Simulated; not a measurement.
**KI (Potassium Iodide): levels of theory compared**

Aim: a comparison of 5 runs (UHF/STO-3G, BHLYP/STO-3G, PBE/STO-3G, CCSDT(Q)/STO-3G, FCI/STO-3G) of KI (Potassium Iodide). 

The results are computed with an electronic-structure code.

47 further runs of the same task are left out: 11 that didn't finish, 36 set aside as unsound or not needed.

**1. The system as given**

KI: 2 atoms, total charge 0, spin state singlet. As SMILES, `[K][I]`. The I2–K1 distance was set to 4.572 Å, away from the relaxed value.

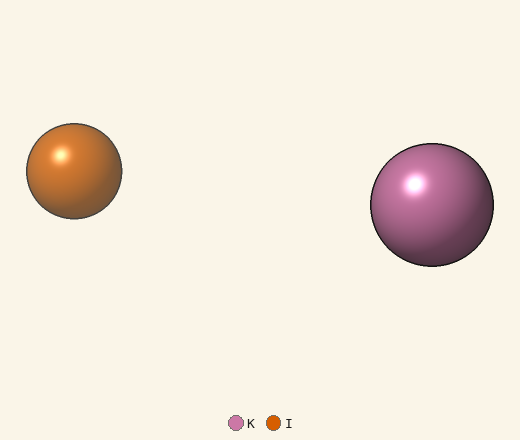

Viewed from a chosen angle; potassium pink, iodine orange.

**2. A single-point energy at UHF/STO-3G (run 1)**

job.yaml

```yaml
crystal:
  periodic: [false, false, false]
  atoms:
    - {symbol: K, position_ang: [0.000000, 0.000000, -1.523956]}
    - {symbol: I, position_ang: [0.000000, 0.000000, 3.047844]}
basis:
  gaussian:
    orbitals: STO-3G
magnetization:
  spin_polarized: true
  initial_magnetization: 0
hamiltonian:
  xc: hf
accuracy: high
```

Launch:

```
dft run job.yaml --threads 1 --pin off --max-ram 2610MiB --events-out events.jsonl --progress --plain --runs-dir runs
```

Output:

```text
Warning: RAYON_NUM_THREADS=1 ignored (pool sized by the plan → 1); use --threads N
Functional definition: HF
  name "HF"
  exchange = exact_x
  correlation = 0
580 factors; integrals over basis functions are off by at most 5.3e-9 eV
mean field evaluation 1: about -202554.2784 eV, gradient 4.3e0 eV
mean field evaluation 2: about -202554.2950 eV, gradient 4.3e0 eV
mean field evaluation 4: about -202554.8202 eV, gradient 6.3e-1 eV
mean field evaluation 8: about -202554.8435 eV, gradient 5.4e-4 eV
mean field evaluation 16: about -202554.9197 eV, gradient 6.0e-1 eV
mean field evaluation 32: about -202554.7664 eV, gradient 1.2e0 eV
mean field evaluation 64: about -202554.8505 eV, gradient 1.4e0 eV
mean field evaluation 96: about -202554.1626 eV, gradient 7.3e-1 eV
mean field evaluation 128: about -202554.9092 eV, gradient 1.4e-1 eV
mean field evaluation 160: about -202554.8435 eV, gradient 3.5e-5 eV
mean field -202555.09520512 eV, -7443.7624520134 hartree, gradient 7.5e-8 eV, S^2 0.724244; 5 other end points of the search recorded, 0 dependent functions left out
reference -202555.09520512 eV, -7443.7624520134 hartree; 36, 36 occupied and 4, 4 virtual orbitals, 580 factors
Total energy: -202555.09520512 eV, -7443.7624520134 hartree
```

Wall time 2.6 s (1 thread of Arm Neoverse V1, shared host); peak memory 0.13 GiB.

**3. A single-point energy at BHLYP/STO-3G (run 2)**

molecule.yaml

```yaml
basis:
  gaussian:
    orbitals: STO-3G
crystal:
  periodic: [false, false, false]
  atoms:
    - {symbol: K, position_ang: [0.000000, 0.000000, -1.523956]}
    - {symbol: I, position_ang: [0.000000, 0.000000, 3.047844]}
accuracy: high
hamiltonian:
  xc: {name: BHLYP}
```

Launch:

```
dft run molecule.yaml --threads 1 --pin off --max-ram 2610MiB --events-out events.jsonl --progress --plain --runs-dir runs
```

Output:

```text
Warning: RAYON_NUM_THREADS=1 ignored (pool sized by the plan → 1); use --threads N
Functional definition: BHLYP
  name "BHLYP"
  parameter a = 0.5
  exchange = (1 - a)*b88_x + a*exact_x
  correlation = lyp_c
580 factors; integrals over basis functions are off by at most 5.3e-9 eV
mean field evaluation 1: about -202637.4115 eV, gradient 6.3e0 eV
mean field evaluation 2: about -202623.5638 eV, gradient 2.1e1 eV
mean field evaluation 4: about -202638.4361 eV, gradient 1.6e0 eV
mean field evaluation 8: about -202638.5084 eV, gradient 1.7e-1 eV
mean field evaluation 16: about -202638.5087 eV, gradient 3.3e-6 eV
mean field -202638.50874125 eV, -7446.8278429264 hartree, gradient 3.8e-8 eV, S^2 0.000000; 1 other end points of the search recorded, 0 dependent functions left out
reference -202638.50876290 eV, -7446.8278437221 hartree; 36, 36 occupied and 4, 4 virtual orbitals, 580 factors
Total energy: -202638.50876290 eV, -7446.8278437221 hartree
```

Wall time 3.6 s (1 thread of Arm Neoverse V1, shared host); peak memory 0.13 GiB.

Run 3 isn't shown in full; the table further down has it.

**4. A single-point energy at CCSDT(Q)/STO-3G (run 4)**

input.yaml

```yaml
basis:
  gaussian:
    orbitals: STO-3G
crystal:
  periodic: [false, false, false]
  atoms:
    - {symbol: K, position_ang: [0.000000, 0.000000, -1.523956]}
    - {symbol: I, position_ang: [0.000000, 0.000000, 3.047844]}
magnetization:
  spin_polarized: false
  initial_magnetization: 0
correlation:
  method: ccsdt_q
  frozen_orbitals: {I: 18, K: 5}
accuracy: high
scf:
  omitted_lower_state_checks: [cluster_reference, increment]
```

Launch:

```
dft run input.yaml --threads 1 --pin off --max-ram 2610MiB --events-out events.jsonl --progress --plain --runs-dir runs
```

Output:

```text
Warning: RAYON_NUM_THREADS=1 ignored (pool sized by the plan → 1); use --threads N
[... 12 lines left out ...]
23 core orbitals not correlated: weight in the atoms' cores, before any rotation towards them, 1.000 or more for the frozen orbitals, at most 0.000 for the correlated occupied ones
[... 35 lines left out ...]
Total energy: -202555.68319575 eV, -7443.7840602705 hartree
Checks for a lower state left out: cluster_reference, increment
```

It took 2.1 s on 1 thread of Arm Neoverse V1, shared host; peak memory 0.14 GiB.

**5. A single-point energy at FCI/STO-3G (run 5)**

job.yaml

```yaml
basis:
  gaussian:
    orbitals: STO-3G
crystal:
  periodic: [false, false, false]
  atoms:
    - {symbol: K, position_ang: [0.000000, 0.000000, -1.523956]}
    - {symbol: I, position_ang: [0.000000, 0.000000, 3.047844]}
correlation:
  method: fci
  frozen_orbitals: {I: 18, K: 5}
accuracy: high
```

Launch:

```
dft run job.yaml --threads 1 --pin off --max-ram 2610MiB --events-out events.jsonl --progress --plain --runs-dir runs
```

Output:

```text
Warning: RAYON_NUM_THREADS=1 ignored (pool sized by the plan → 1); use --threads N
[... 4 set-up lines as earlier in the session ...]
580 factors; integrals over basis functions are off by at most 5.3e-9 eV
mean field evaluation 1: about -202554.2784 eV, gradient 6.1e0 eV
mean field evaluation 2: about -202554.2950 eV, gradient 6.1e0 eV
mean field evaluation 4: about -202554.8207 eV, gradient 8.9e-1 eV
mean field evaluation 8: about -202554.8433 eV, gradient 1.2e-1 eV
mean field evaluation 16: about -202554.8435 eV, gradient 2.8e-8 eV
mean field -202554.84347758 eV, -7443.7532011970 hartree, gradient 2.8e-8 eV, S^2 0.000000; 0 other end points of the search recorded, 0 dependent functions left out; unrestricted orbitals would lower it
23 core orbitals not correlated: weight in the atoms' cores, before any rotation towards them, 1.000 or more for the frozen orbitals, at most 0.000 for the correlated occupied ones
reference -202554.84347758 eV, -7443.7532011970 hartree; 13, 13 occupied and 4, 4 virtual orbitals, 580 factors
state -202555.67941753 eV, -7443.7839214235 hartree
Total energy: -202555.67941753 eV, -7443.7839214235 hartree
```

Wall time 6.9 s (1 thread of Arm Neoverse V1, shared host); peak memory 0.19 GiB.

**6. Overview of the runs**

| run | level | frozen core orbitals | energy (Eh) | wall time |
| --- | --- | --- | --- | --- |
| 1 | UHF/STO-3G | – | -7443.762452 | 2.6 s |
| 2 | BHLYP/STO-3G | – | -7446.827844 | 3.6 s |
| 3 | PBE/STO-3G | – | -7445.744552 | 2.6 s |
| 4 | CCSDT(Q)/STO-3G | 23 | -7443.784060 | 2.1 s |
| 5 | FCI/STO-3G | 23 | -7443.783921 | 6.9 s |

**7. Results**

```
                                           quantity           value
                                run 5: total energy  -7443.78392 Eh
run 5: correlation energy (23 core orbitals frozen)       -30.7 mEh
```

Against full CI in this basis: UHF +21.5 mEh; CCSDT(Q) -0.1 mEh. Totals of different functionals can't be ranked against each other. In run 4 the log says that unrestricted orbitals would lower the reference, so the values rest on an unstable closed-shell determinant (other closed-shell runs at this shape may share the fault). In runs 1, 2, 3, 4, 5 the basis is minimal, so the values are rough. In runs 1, 2, 3, 4, 5 relativity is left out where basis or elements ask for it. Spin contamination of the reference: run 1 ⟨S²⟩ = 0.72. Where it is this large, the reference is a mixture of spin states, and values that rest on it are in doubt. All runs together took 18 s, the longest 6.9 s.
